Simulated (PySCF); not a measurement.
N₂: frequency calculation

The run: frequency calculation of N₂. Method and program: RKS-based PBE0, N def2-TZVPD; non-relativistic Hamiltonian; density fitting (PySCF 2.14.0).

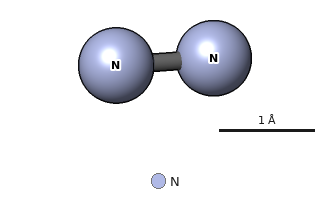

*The input geometry (ball-and-stick view, seen at a tilt).*

Bond lengths as drawn: N–N 1.09 Å.

### Key numbers

```tsv
quantity	value
outcome	converged
total energy	−109.446810 hartree
HOMO	−12.21 eV
LUMO	−0.46 eV
zero-point energy	0.005664 hartree
dipole moment	0.00 D
wavenumbers, lowest and highest	2486 cm⁻¹
hardware	2 threads of Arm Neoverse V1, 24 GiB of memory available, shared host
wall time	5.1 s (CPU time 7.3 s)
peak memory	0.58 GiB
```

### Input file
```python
from pyscf import gto, scf, dft
mol = gto.M(atom='''
N      0.000000     0.000000    -0.544706
N      0.000000    -0.000000     0.544706''',
    basis={'N': 'def2-TZVPD'},
    charge=0, spin=0)
mf = dft.RKS(mol, xc='PBE0')
mf.grids.atom_grid = (75, 302)
aux = {'N': 'def2-universal-JKFIT'}
mf = mf.density_fit(auxbasis=aux)
mf.conv_tol = 1e-09
mf.diis_space = 10
mf.max_cycle = 60
mf.verbose = 4
mf.kernel()
```

The script is an equivalent of the set-up of the self-consistent field. The run itself was carried out by a driver, which started from the orbitals of the step before it where there was one and computed the further properties.

Command:
```bash
OMP_NUM_THREADS=2 python axn.py task.json out
```

### Log
```
init E= -109.446809694005
  HOMO = -0.448544569294633  LUMO = -0.0168726763828352  gap/eV = 11.74639
cycle= 1 E= -109.446809694005  delta_E= -3.13e-13  |g|= 3.25e-07  |ddm|= 2.83e-07
  HOMO = -0.448544493265487  LUMO = -0.0168726089903745  gap/eV = 11.74639
Extra cycle  E= -109.446809694005  delta_E= 5.68e-13  |g|= 6.96e-07  |ddm|= 4.23e-07
converged SCF energy = -109.446809694005
```
